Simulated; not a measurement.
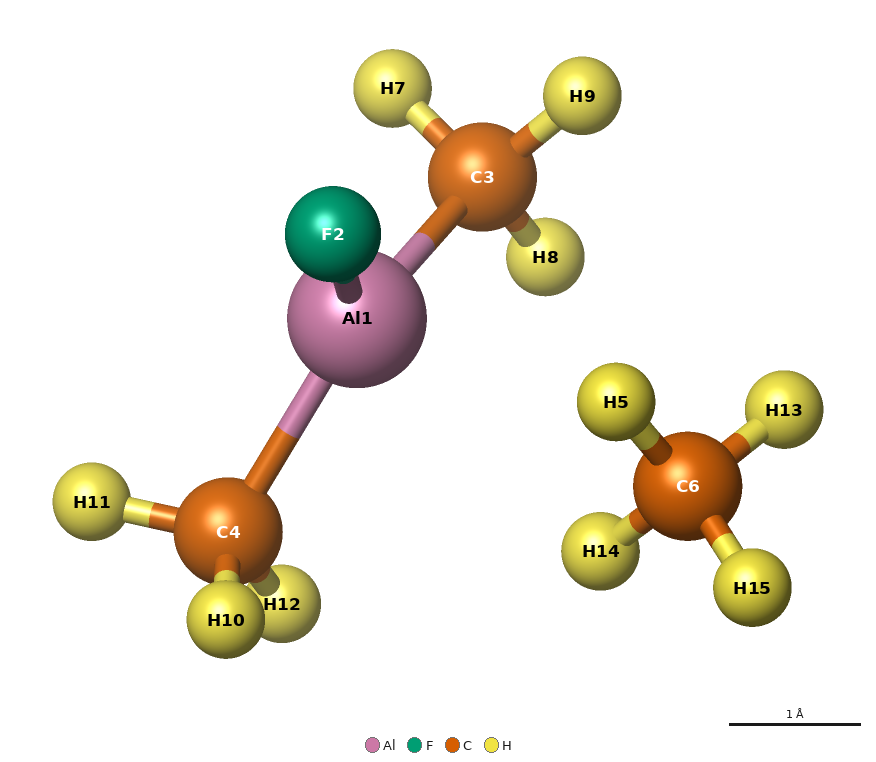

Atoms carry their numbers in the input. The geometry was computed by an optimisation with PBE0-D4/def2-TZVP.

Estimate the angles F2–Al1–C3, F2–Al1–C4, C3–Al1–C4, Al1–C3–H7, Al1–C3–H8, Al1–C3–H9, Al1–C4–H10, Al1–C4–H11, Al1–C4–H12.

```csv
angle,degrees
F2–Al1–C3,116.8
F2–Al1–C4,116.4
C3–Al1–C4,126.1
Al1–C3–H7,110.5
Al1–C3–H8,112.1
Al1–C3–H9,111.9
Al1–C4–H10,111.8
Al1–C4–H11,110.3
Al1–C4–H12,112.5
```

Run time: the PBE0-D4/def2-TZVP run behind this (15 atoms in its input) took 55 s of wall time on 8 threads of Arm Neoverse V1. The host was shared, so the time is rough. The program was a development build.
